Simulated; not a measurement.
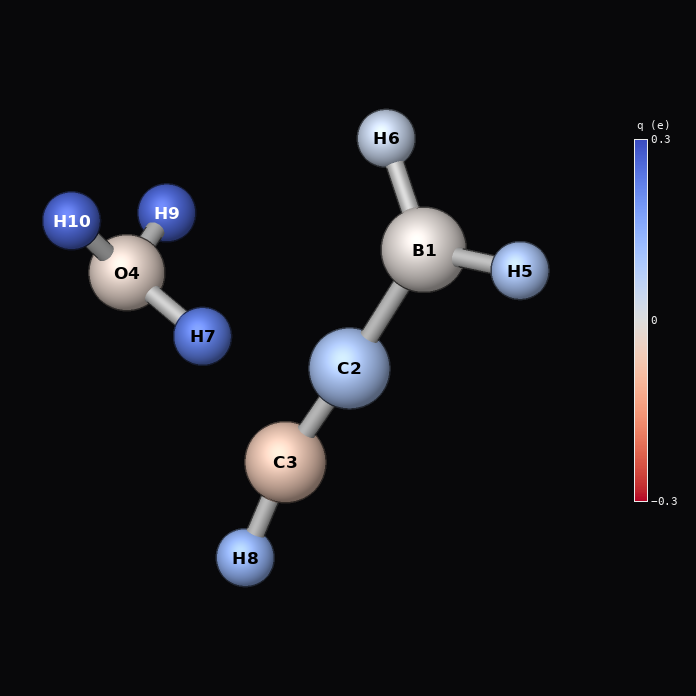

Atoms are coloured by their Mulliken charges. The species has charge +1 and is a spin singlet. Computed geometry: PBE-D4/def2-SVP optimisation. No frequency run is at hand to confirm it as a minimum. Properties computed with RKS PBE-D4/def2-SVP.

List the Mulliken charges.

| atom | value (e) |
| --- | --- |
| B1 | −0.01 |
| C2 | 0.09 |
| C3 | −0.06 |
| O4 | −0.03 |
| H5 | 0.09 |
| H6 | 0.04 |
| H7 | 0.23 |
| H8 | 0.13 |
| H9 | 0.26 |
| H10 | 0.26 |

Mulliken values depend strongly on the basis set and can even reverse the polarity of a bond.

The run behind this (10 atoms in its input) took 26 s of wall time on 2 threads of AMD EPYC 7B13. The host was shared with other jobs. The program was a development build.
